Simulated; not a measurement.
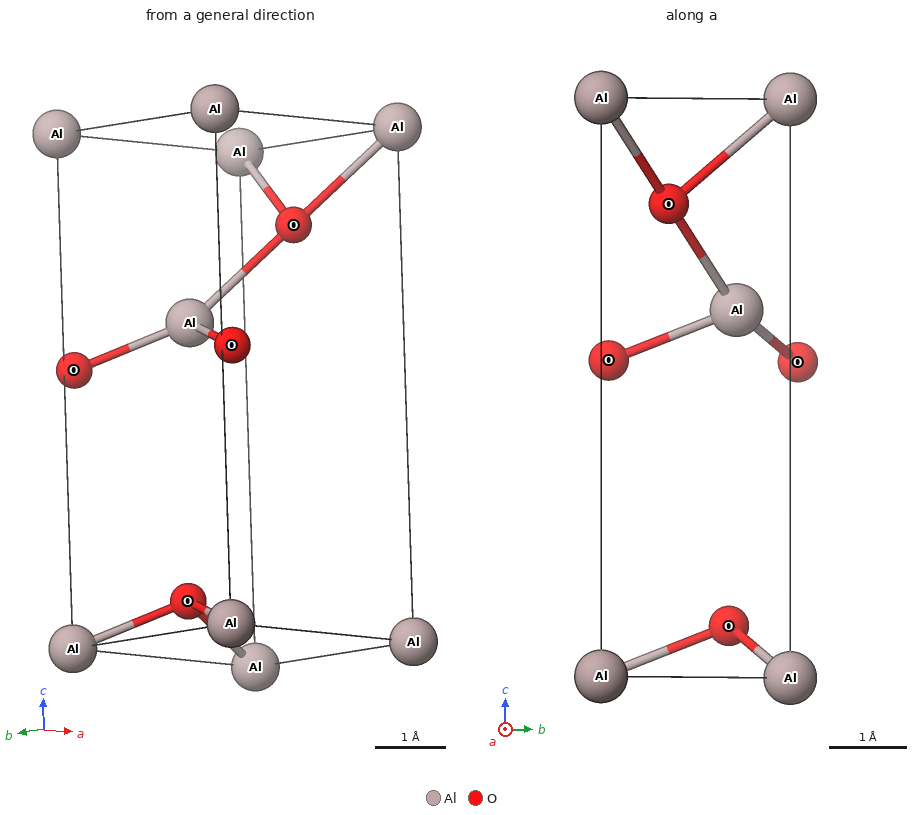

The crystal in a ball-and-stick representation, seen from a general direction and along the a axis. The frame is the unit cell; atoms at its boundary are shown with their periodic copies.

The box has a = 2.927 Å, b = 2.818 Å, c = 7.585 Å, α = 89.52°, β = 91.95°, γ = 118.45°.

Sticks mark Al–O up to 2.27 Å (cut-off distances).

> Which compound is drawn?

Al2O3. The cell holds 2 Al, 3 O, counting shared atoms by their share.

> Describe the connectivity.

The bonds build Al2O3 layers parallel to (001).

The structure comes from a textbook structure type filled with these elements (whether it is the usual form wasn't checked). A relaxation with DFT PBE, scalar-relativistic, plane waves, PAW gave the geometry drawn.

Run time: the PBE cell relaxation behind this (5 atoms in its input) took 51 s (wall time) on one thread of Intel Xeon 6975P-C (Granite Rapids), with a peak memory of 0.4 GiB. The host was shared, and the program was a development build.
